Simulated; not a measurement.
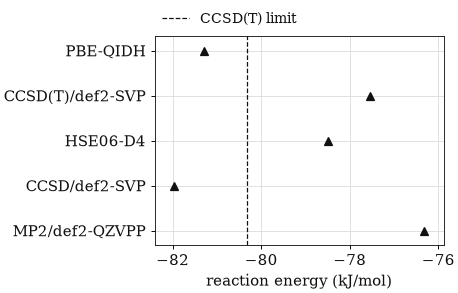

Electronic reaction energy of C₂H₆Al₂ (C[CH]1[AlH][AlH]1) + H₂ ([H][H]) → CH₄Al₂ ([CH2]1[AlH][AlH]1) + CH₄ (C) (SMILES in brackets) at several levels (functionals in def2-TZVPP unless a basis is named), isolated molecules at PBE0-D4 triple-zeta geometries, minima by their frequencies, no zero-point or thermal terms. The line is frozen-core CCSD(T) at the basis limit (MP2 extrapolated from triple and quadruple zeta, plus CCSD(T) less MP2 in a smaller set). PBE-QIDH holds a correlation term that converges slowly with the basis, so part of the distance to the limit is basis error. No dispersion term is added to PBE-QIDH. The distance of CCSD(T)/def2-SVP, CCSD/def2-SVP and MP2/def2-QZVPP to the limit includes basis error.

Q: Which level comes closest to the line (CCSD(T) limit), and which misses most?

A: Closest PBE-QIDH (−81.3 kJ/mol), against −80.3 kJ/mol; farthest MP2/def2-QZVPP (−76.3 kJ/mol).

Q: Give the values.

A:
```csv
level,kJ/mol,less CCSD(T) limit
PBE-QIDH,−81.3,−1.0
CCSD(T)/def2-SVP,−77.5,2.8
HSE06-D4,−78.5,1.8
CCSD/def2-SVP,−82.0,−1.6
MP2/def2-QZVPP,−76.3,4.0
CCSD(T) limit,−80.3,0.0
```
